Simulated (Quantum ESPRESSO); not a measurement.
**Al3Ga5N8 (Ga on 62 % of the Al sites, one arrangement): spectral function in the small cell's zone**

Wanted: the spectral function A(k,E) of Al3Ga5N8 (Ga on 62 % of the Al sites, one arrangement) along the parent's path.

Method: DFT, LDA, plane waves, ultrasoft GBRV pseudopotentials, scalar-relativistic, in Quantum ESPRESSO 7.5.

The structure was built from a prototype and need not be the compound's stable phase.

### Step 1. The starting structure

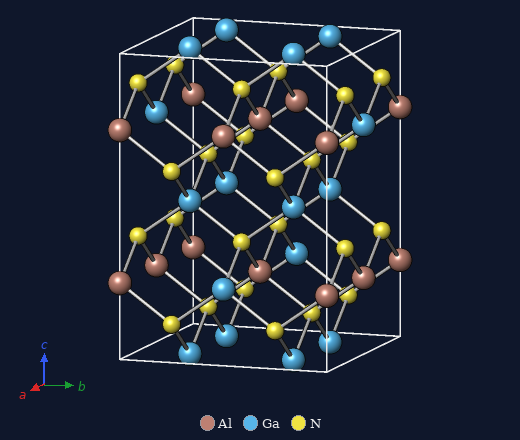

Start, viewed slightly off an axis; aluminium pink, gallium blue, nitrogen yellow. This picture shows the conventional cell, with its axes. Some periodic images of atoms are drawn too.

### Step 2. Relaxing the atoms

Atoms near a foreign or missing neighbour move off the ideal sites, so they are relaxed first.

relax.in

```
&control
  calculation = 'relax'
  prefix = 'pes'
  outdir = './tmp'
  pseudo_dir = './pp'
  tprnfor = .true.
  nstep = 40
  forc_conv_thr = 0.00117
/
&system
  ibrav = 0
  nat = 16
  ntyp = 3
  ecutwfc = 40.0
  ecutrho = 200.0
  occupations = 'smearing'
  nbnd = 90
  smearing = 'fd'
  degauss = 0.00147
/
&electrons
  conv_thr = 9.6e-08
  mixing_beta = 0.5
  electron_maxstep = 120
/
&ions
/
ATOMIC_SPECIES
Al 26.9815 al_lda_v1.uspp.F.UPF
Ga 69.7230 ga_lda_v1.4.uspp.F.UPF
N 14.0070 n_lda_v1.2.uspp.F.UPF
CELL_PARAMETERS angstrom
 0.000000000 4.455000000 4.455000000
 4.455000000 0.000000000 4.455000000
 4.455000000 4.455000000 0.000000000
ATOMIC_POSITIONS crystal
Al 0.000000000 0.000000000 0.000000000
Ga 0.000000000 0.000000000 0.500000000
Ga 0.000000000 0.500000000 0.000000000
Al 0.000000000 0.500000000 0.500000000
Ga 0.500000000 0.000000000 0.000000000
Ga 0.500000000 0.000000000 0.500000000
Ga 0.500000000 0.500000000 0.000000000
Al 0.500000000 0.500000000 0.500000000
N 0.125000000 0.125000000 0.125000000
N 0.125000000 0.125000000 0.625000000
N 0.125000000 0.625000000 0.125000000
N 0.125000000 0.625000000 0.625000000
N 0.625000000 0.125000000 0.125000000
N 0.625000000 0.125000000 0.625000000
N 0.625000000 0.625000000 0.125000000
N 0.625000000 0.625000000 0.625000000
K_POINTS automatic
6 6 6 0 0 0
```

Run with:

```
$ OMP_NUM_THREADS=1 mpirun -n 4 pw.x -nk 4 -in relax.in > relax.out
```

The program printed:

```text
Program PWSCF v.7.5 starts

     This program is part of the open-source Quantum ESPRESSO suite
     for quantum simulation of materials; please cite
         "P. Giannozzi et al., J. Phys.:Condens. Matter 21 395502 (2009);
         "P. Giannozzi et al., J. Phys.:Condens. Matter 29 465901 (2017);
         "P. Giannozzi et al., J. Chem. Phys. 152 154105 (2020);
          URL
     in publications or presentations arising from this work. More details at

     Parallel version (MPI & OpenMP), running on       4 processor cores
     Number of MPI processes:                 4
     Threads/MPI process:                     1

     MPI processes distributed on     1 nodes
     42034 MiB available memory on the printing compute node when the environment starts

     Current dimensions of program PWSCF are:
     Max number of different atomic species (ntypx) = 10
     Max number of k-points (npk) =  40000
     Max angular momentum in pseudopotentials (lmaxx) =  4
     Message from routine setup:
     using ibrav=0 with symmetry is DISCOURAGED, use correct ibrav instead

     K-points division:     npool     =       4
     Subspace diagonalization in iterative solution of the eigenvalue problem:
     a serial algorithm will be used

     G-vector sticks info
     --------------------
     sticks:   dense  smooth     PW     G-vecs:    dense   smooth      PW
     Sum        1945    1555    451                57001    40821    6303

     Using Slab Decomposition

     bravais-lattice index     =            0
     lattice parameter (alat)  =      11.9059  a.u.
     unit-cell volume          =    1193.3552 (a.u.)^3
     number of atoms/cell      =           16
     number of atomic types    =            3
     number of electrons       =       144.00
     number of Kohn-Sham states=           90
     kinetic-energy cutoff     =      40.0000  Ry
     charge density cutoff     =     200.0000  Ry
     scf convergence threshold =      9.6E-08
     mixing beta               =       0.5000
     number of iterations used =            8  plain     mixing
     energy convergence thresh.=      1.0E-04
     force convergence thresh. =      1.2E-03
     Exchange-correlation= SLA  PZ   NOGX NOGC
                           (   1   1   0   0   0   0   0)
     nstep                     =           40

     celldm(1)=  11.905882  celldm(2)=   0.000000  celldm(3)=   0.000000
     celldm(4)=   0.000000  celldm(5)=   0.000000  celldm(6)=   0.000000

     crystal axes: (cart. coord. in units of alat)
               a(1) = (   0.000000   0.707107   0.707107 )
               a(2) = (   0.707107   0.000000   0.707107 )
               a(3) = (   0.707107   0.707107   0.000000 )

     reciprocal axes: (cart. coord. in units 2 pi/alat)
               b(1) = ( -0.707107  0.707107  0.707107 )
               b(2) = (  0.707107 -0.707107  0.707107 )
               b(3) = (  0.707107  0.707107 -0.707107 )

     PseudoPot. # 1 for Al read from file:
     ./pp/al_lda_v1.uspp.F.UPF
     Pseudo is Ultrasoft + core correction, Zval =  3.0
     Generated by new atomic code, or converted to UPF format
     Using radial grid of  893 points,  3 beta functions with:
                l(1) =   0
                l(2) =   1
                l(3) =   2
     Q(r) pseudized with  8 coefficients,  rinner =    0.900   0.900   0.900
                                                       0.900   0.900

     PseudoPot. # 2 for Ga read from file:
     ./pp/ga_lda_v1.4.uspp.F.UPF
     Pseudo is Ultrasoft + core correction, Zval = 19.0
     Generated by new atomic code, or converted to UPF format
     Using radial grid of  871 points,  6 beta functions with:
                l(1) =   0
                l(2) =   0
                l(3) =   1
                l(4) =   1
                l(5) =   2
                l(6) =   2
     Q(r) pseudized with  8 coefficients,  rinner =    1.250   1.250   1.250
                                                       1.250   1.250

     PseudoPot. # 3 for N  read from file:
     ./pp/n_lda_v1.2.uspp.F.UPF
     Pseudo is Ultrasoft + core correction, Zval =  5.0
     Generated by new atomic code, or converted to UPF format
     Using radial grid of  729 points,  4 beta functions with:
                l(1) =   0
                l(2) =   0
                l(3) =   1
                l(4) =   1
     Q(r) pseudized with  8 coefficients,  rinner =    0.900   0.900   0.900

     atomic species   valence    mass     pseudopotential
     Al                3.00    26.98150     Al( 1.00)
     Ga               19.00    69.72300     Ga( 1.00)
     N                 5.00    14.00700     N ( 1.00)

      8 Sym. Ops. (no inversion) found ( 4 have fractional translation)

   Cartesian axes

     site n.     atom                  positions (alat units)
         1        Al     tau(   1) = (   0.0000000   0.0000000   0.0000000  )
         2        Ga     tau(   2) = (   0.3535534   0.3535534   0.0000000  )
         3        Ga     tau(   3) = (   0.3535534   0.0000000   0.3535534  )
         4        Al     tau(   4) = (   0.7071068   0.3535534   0.3535534  )
         5        Ga     tau(   5) = (   0.0000000   0.3535534   0.3535534  )
         6        Ga     tau(   6) = (   0.3535534   0.7071068   0.3535534  )
         7        Ga     tau(   7) = (   0.3535534   0.3535534   0.7071068  )
         8        Al     tau(   8) = (   0.7071068   0.7071068   0.7071068  )
         9        N      tau(   9) = (   0.1767767   0.1767767   0.1767767  )
        10        N      tau(  10) = (   0.5303301   0.5303301   0.1767767  )
        11        N      tau(  11) = (   0.5303301   0.1767767   0.5303301  )
        12        N      tau(  12) = (   0.8838835   0.5303301   0.5303301  )
        13        N      tau(  13) = (   0.1767767   0.5303301   0.5303301  )
        14        N      tau(  14) = (   0.5303301   0.8838835   0.5303301  )
        15        N      tau(  15) = (   0.5303301   0.5303301   0.8838835  )
        16        N      tau(  16) = (   0.8838835   0.8838835   0.8838835  )

     number of k points=    30  Fermi-Dirac smearing, width (Ry)=  0.0015
                       cart. coord. in units 2pi/alat
        k(    1) = (   0.0000000   0.0000000   0.0000000), wk =   0.0092593
        k(    2) = (   0.1178511   0.1178511  -0.1178511), wk =   0.0740741
        k(    3) = (   0.2357023   0.2357023  -0.2357023), wk =   0.0740741
        k(    4) = (  -0.3535534  -0.3535534   0.3535534), wk =   0.0370370
        k(    5) = (   0.2357023   0.0000000  -0.0000000), wk =   0.0185185
        k(    6) = (   0.3535534   0.1178511  -0.1178511), wk =   0.0740741
[...]
estimated scf accuracy    <       0.00000005 Ry

     iteration #  7     ecut=    40.00 Ry     beta= 0.50
     Davidson diagonalization with overlap
     ethr =  3.73E-11,  avg # of iterations =  2.3

     total cpu time spent up to now is      133.4 secs

     End of self-consistent calculation

          k = 0.0000 0.0000 0.0000 (  5029 PWs)   bands (ev):

[...]
k = 0.0000-0.2357 0.2357 (  5094 PWs)   bands (ev):

[...]
k =-0.1179-0.5893 0.5893 (  5096 PWs)   bands (ev):

[...]
k =-0.0000-0.4714 0.4714 (  5118 PWs)   bands (ev):

[...]
k =-0.7071 0.0000 0.0000 (  5104 PWs)   bands (ev):

[...]
k =-0.2357-0.4714 0.7071 (  5116 PWs)   bands (ev):

[...]
k =-0.1179-0.3536 0.5893 (  5108 PWs)   bands (ev):

[...]
k =-0.7071 0.2357 0.0000 (  5104 PWs)   bands (ev):

[...]
k =-0.0000 0.0000 0.2357 (  5073 PWs)   bands (ev):

[...]
k =-0.1179-0.1179 0.3536 (  5100 PWs)   bands (ev):

[...]
k = 0.2357 0.2357 0.0000 (  5094 PWs)   bands (ev):

[...]
k =-0.0000 0.0000 0.4714 (  5085 PWs)   bands (ev):

[...]
k = 0.4714 0.4714-0.0000 (  5118 PWs)   bands (ev):

[...]
k = 0.0000 0.0000-0.7071 (  5104 PWs)   bands (ev):

[...]
k = 0.7071 0.4714-0.2357 (  5116 PWs)   bands (ev):

[...]
k =-0.4714 0.7071-0.2357 (  5116 PWs)   bands (ev):

[...]
k =-0.3536 0.5893-0.1179 (  5108 PWs)   bands (ev):

[...]
k =-0.0000-0.2357-0.7071 (  5104 PWs)   bands (ev):

[...]
k = 0.2357-0.0000-0.7071 (  5104 PWs)   bands (ev):

[...]
the Fermi energy is    10.2477 ev

!    total energy              =   -2257.11994035 Ry
     estimated scf accuracy    <          6.0E-09 Ry
     smearing contrib. (-TS)   =       0.00000000 Ry
     internal energy E=F+TS    =   -2257.11994035 Ry

     The total energy is F=E-TS. E is the sum of the following terms:
     one-electron contribution =   -1928.39421921 Ry
     hartree contribution      =    1038.04653022 Ry
     xc contribution           =    -295.35554928 Ry
     ewald contribution        =   -1071.41670209 Ry

     convergence has been achieved in   7 iterations

     Forces acting on atoms (cartesian axes, Ry/au):

[...]
atom    9 type  3   force =     0.00032517    0.00044638    0.00044638
     atom   10 type  3   force =    -0.00019951    0.00014234   -0.00014234
     atom   11 type  3   force =    -0.00019951   -0.00014234    0.00014234
     atom   12 type  3   force =     0.00019951    0.00014234    0.00014234
     atom   13 type  3   force =     0.00032517   -0.00044638   -0.00044638
     atom   14 type  3   force =    -0.00032517    0.00044638   -0.00044638
     atom   15 type  3   force =    -0.00032517   -0.00044638    0.00044638
     atom   16 type  3   force =     0.00019951   -0.00014234   -0.00014234

     Total force =     0.002016     Total SCF correction =     0.000098
     Energy error            =      3.0E-03 Ry
     Gradient error          =      6.2E-04 Ry/Bohr

     number of scf cycles    =   3
     number of bfgs steps    =   2

     energy             old  =   -2257.1168961446 Ry
     energy             new  =   -2257.1199403481 Ry

     CASE: energy            _new < energy            _old

     new trust radius        =       0.0011013145 bohr
     new conv_thr            =       0.0000000010 Ry

ATOMIC_POSITIONS (crystal)
[...]
N                0.1226592218        0.1225446620        0.1225446620
N                0.1201218166        0.1297929534        0.6299634134
N                0.1201218166        0.6299634134        0.1297929534
N                0.1299634134        0.6201218166        0.6201218166
N                0.6322514542        0.1225446620        0.1225446620
N                0.6225446620        0.1322514542        0.6226592218
N                0.6225446620        0.6226592218        0.1322514542
N                0.6297929534        0.6201218166        0.6201218166

     XML data file
     NEW-OLD atomic charge density approx. for the potential

     Check: negative core charge=   -0.000001

     total cpu time spent up to now is      134.1 secs

     per-process dynamical memory:   132.2 Mb

     Self-consistent Calculation

     iteration #  1     ecut=    40.00 Ry     beta= 0.50
     Davidson diagonalization with overlap
     ethr =  1.00E-06,  avg # of iterations =  2.0

     Threshold (ethr) on eigenvalues was too large:
     Diagonalizing with lowered threshold

     Davidson diagonalization with overlap
     ethr =  8.78E-10,  avg # of iterations =  6.0

     total cpu time spent up to now is      144.8 secs

     total energy              =   -2257.11994331 Ry
     estimated scf accuracy    <       0.00000166 Ry

     iteration #  2     ecut=    40.00 Ry     beta= 0.50
     Davidson diagonalization with overlap
     ethr =  1.15E-09,  avg # of iterations =  2.0

     total cpu time spent up to now is      149.1 secs

     total energy              =   -2257.11994369 Ry
     estimated scf accuracy    <       0.00000011 Ry

     iteration #  3     ecut=    40.00 Ry     beta= 0.50
     Davidson diagonalization with overlap
     ethr =  7.33E-11,  avg # of iterations =  2.0

     total cpu time spent up to now is      155.0 secs

     total energy              =   -2257.11994371 Ry
     estimated scf accuracy    <       0.00000001 Ry

     iteration #  4     ecut=    40.00 Ry     beta= 0.50
     Davidson diagonalization with overlap
     ethr =  7.45E-12,  avg # of iterations =  2.0

     total cpu time spent up to now is      162.0 secs

     total energy              =   -2257.11994371 Ry
     estimated scf accuracy    <          2.2E-09 Ry

     iteration #  5     ecut=    40.00 Ry     beta= 0.50
     Davidson diagonalization with overlap
     ethr =  1.53E-12,  avg # of iterations =  2.0

     total cpu time spent up to now is      167.0 secs

     End of self-consistent calculation

          k = 0.0000 0.0000 0.0000 (  5029 PWs)   bands (ev):

[...]
k = 0.1179 0.1179-0.1179 (  5071 PWs)   bands (ev):

[...]
19.4054  19.6503

          k = 0.2357 0.2357-0.2357 (  5090 PWs)   bands (ev):

[...]
19.6092  19.6508

          k =-0.3536-0.3536 0.3536 (  5120 PWs)   bands (ev):

[...]
19.6383  19.7072

          k = 0.2357 0.0000-0.0000 (  5073 PWs)   bands (ev):

[...]
19.4080  19.6966

          k = 0.3536 0.1179-0.1179 (  5100 PWs)   bands (ev):

[...]
19.4777  19.6602

          k =-0.2357-0.4714 0.4714 (  5088 PWs)   bands (ev):

[...]
19.2613  19.5017

          k =-0.1179-0.3536 0.3536 (  5115 PWs)   bands (ev):

[...]
19.2983  19.5783

          k = 0.0000-0.2357 0.2357 (  5094 PWs)   bands (ev):

[...]
6.5402   6.5574   6.6946   6.7269   6.9412   7.2201   7.2367   7.7171
     7.9315   8.0098   8.0506   8.0984   8.2279   8.3552   8.7060   9.0997
    12.8716  13.2553  13.3408  13.4559  14.4962  15.0861  15.2126  15.9448
    16.0105  16.6963  16.8720  17.1754  17.5445  17.9001  18.0707  19.2515
    19.4019  19.5874

          k = 0.4714 0.0000-0.0000 (  5085 PWs)   bands (ev):

   -82.9372 -82.9368 -82.9368 -82.9357 -82.9318 -82.9313 -82.9313 -82.9303
   -82.9259 -82.9259 -82.9258 -82.9258 -82.8961 -82.8854 -82.8854  -5.9311
    -5.4263  -5.2699  -5.2699  -5.2279  -5.0984  -4.9402  -4.9402  -4.0030
    -4.0030  -3.9823  -3.9716  -3.9521  -3.9502  -3.9502  -3.9410  -3.8976
```

Wall time 2.8 min (4 MPI ranks of Intel Xeon 6975P-C (Granite Rapids), shared host).

The steps of the relaxation:

```
step  energy less that of the first step (eV)  largest force (eV/Å)
   1                                   0.0000                1.0368
   2                                  -0.1162                0.5287
   3                                  -0.1576                0.0183
   4                                  -0.1577                0.0088
```

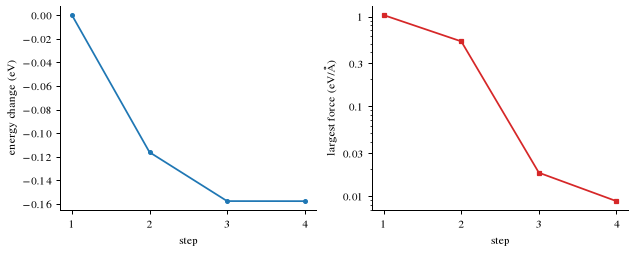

Energy and largest force along the relaxation.

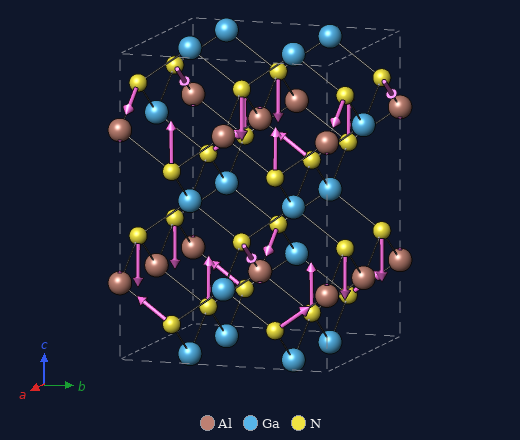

Displacements in the relaxation, exaggerated; the longest in the cell stands for 0.04 Å. Some periodic images of atoms are drawn too.

The atoms that moved most (Å):

```
atom      dx      dy      dz  length
 N11   0.043   0.000   0.000   0.043
 N10   0.043   0.000   0.000   0.043
 N12  -0.043   0.000   0.000   0.043
 N16  -0.043   0.000   0.000   0.043
  N9  -0.022  -0.021  -0.021   0.037
 N13  -0.022   0.021   0.021   0.037
 N15   0.022   0.021  -0.021   0.037
 N14   0.022  -0.021   0.021   0.037
```

Numbers from this step:

```yaml
free_energy: -30709.6813 eV
fermi_energy: 10.25 eV
gap_on_the_k_mesh: 2.559 eV
```

The relaxation ends 9.9 meV an atom lower, with a largest force of 0.0088 eV/Å.

(Continued in part 2 of 5.)

[Logs are printed without paths, hosts, clocks, repeated set-up lines and the standing remarks that a program may print on its own settings, such as how far it seeks lower states.]

[Hosts, paths, dates, database ids (printed as entryN), source tags and the programs' standing remarks are cut or masked in the printed files.]

[Maps of the electrostatic potential energy from the unnamed code leave out the sawtooth potential of an applied field or a dipole correction, so their vacuum need not be flat; work functions include it.]
